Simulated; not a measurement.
# Layer-resolved density of states of La/Pd(111)

The density of states of La/Pd(111), projected onto the atoms of each layer (RPBE, 6 × 6 k-points in the plane). Symbols along the top name the layers, the dashed line is the Fermi level. The brightest or darkest 1 % of values share one colour.

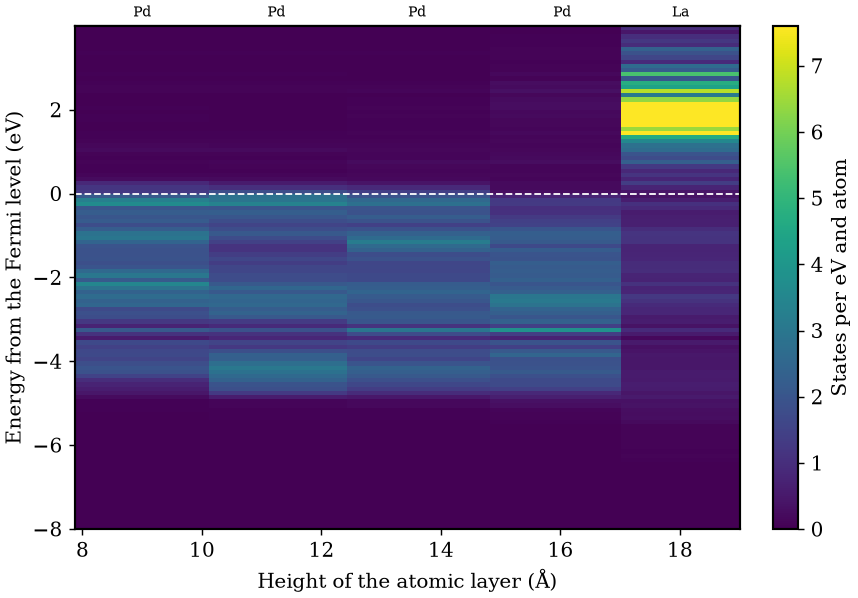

Within 1 eV of the Fermi level the Pd layer at 9.0 Å has the most states, 1.41 per eV and atom, and the Pd layer at 16.0 Å the fewest, 0.78. There is one La atom to 26.2 Å² of surface. La sits on the upper face alone, in hcp hollows; whether it would rather sit elsewhere isn't told here. The lower face is bare.

Unless a measurement is named, the values are calculated.

Run time: 2.6 min on 4 threads of Intel Xeon 6975P-C (Granite Rapids), shared host (relaxation of atoms and DOS, RPBE, LaPd16, 17 atoms, k-mesh 6×6×1, cutoff 420 eV).
